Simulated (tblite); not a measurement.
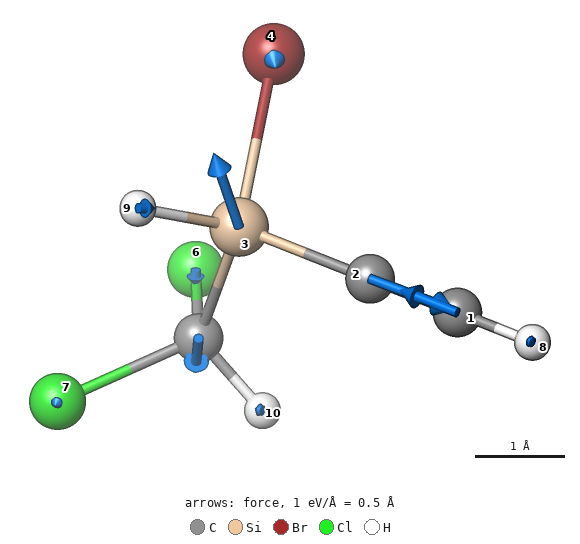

Starting geometry of C3H3BrCl2Si with the computed forces as blue arrows. A ball-and-stick model, seen from a free direction.

Method: GFN2-xTB geometry optimisation, gas phase (tblite 0.8.0). 

**Is this structure relaxed? If not, where do the atoms go?**

It isn't relaxed: the largest force vector, on a C atom, is 2.31 eV/Å. The final displacements have little in common with the starting forces (cosine between the two patterns 0.04). Over 105 geometry steps the energy falls by 25.1 kJ/mol. The largest moves after the best rigid fit, 1.46 Å, are those of Cl atoms. Largest moves by element: Cl 1.46 Å, H 1.06 Å, Br 0.66 Å, C 0.35 Å, Si 0.18 Å. Among the contacts that change: Br–Cl 3.188 → 3.877 Å, C–Si 1.854 → 1.919 Å, Br–Si 2.252 → 2.215 Å, H–Si 1.483 → 1.450 Å. Bond angles that change, for instance: C–Si–H 111.9° → 115.6°, C–Si–Br 111.3° → 108.0°, Si–C–Cl 112.3° → 109.4°. Among other motions, groups turn about C–Si by about 70°.

The GFN2-xTB geometry optimisation behind this (10 atoms in its input) took 0.89 s (wall time) on one thread of Arm Neoverse V1, with a peak memory of 0.18 GiB. The host was shared with other jobs.
